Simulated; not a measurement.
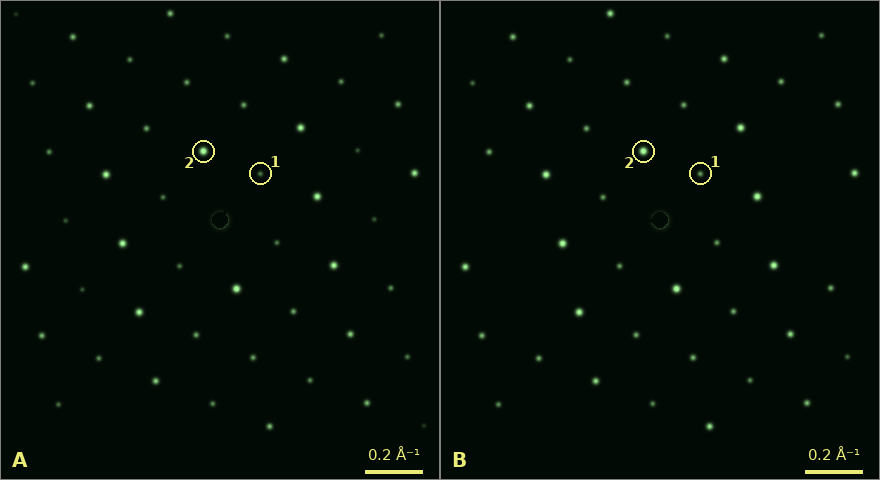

Kinematic electron diffraction patterns (200 kV, B = 0.5 Å², same scale) along [001] of the run's own cell, for the start and the end of one relaxation of TlBrF4 with DFT, PAW plane waves, r2scan. k mesh 7×7×7. The start is a generated model structure, and the relaxation ends in the nearest stationary point of its symmetry, not necessarily the ground state. Spot 1 is -1 0 0 and spot 2 is -1 -1 0 in both.

Start structure:

```
CELL_PARAMETERS angstrom
0.00000 4.02067 4.02067
4.02067 0.00000 4.02067
4.02067 4.02067 0.00000
ATOMIC_POSITIONS crystal
Tl 0.50000 0.50000 0.50000
Br 0.00000 0.00000 0.00000
F 0.12700 0.12700 0.12700
F 0.61900 0.12700 0.12700
F 0.12700 0.12700 0.61900
F 0.12700 0.61900 0.12700
```

Which pattern belongs to the start structure, and which to the relaxed one?

Answer. A is the start: its cell gives d(1) = 4.643 Å, d(2) = 4.021 Å and an angle of 54.7°. The spot positions hardly differ, so the intensities decide: those computed from the start structure match A, and B is the relaxed structure.

Name reflections whose intensity changes strongly on relaxation.

Answer. 0 1 0 goes from 3.9 to 9.3 % of the strongest spot; 0 3 0 goes from 6.6 to 14 % of the strongest spot.

Summarise the relaxation behind the change.

Answer. The cell was held fixed; with the mean shift removed, the atoms moved by up to 0.26 Å relative to the cell; the space group stayed F-43m (No. 216); the free energy fell by 480 meV an atom.

The run behind this (6 atoms in its input) needed 45 s of wall time on 2 threads (processor not recorded). The command was `dft run input.yaml --threads 2 --pin off --max-ram 3584MiB --backend cpu --events-out ev --progress --plain --runs-dir out`. The program was a development build.
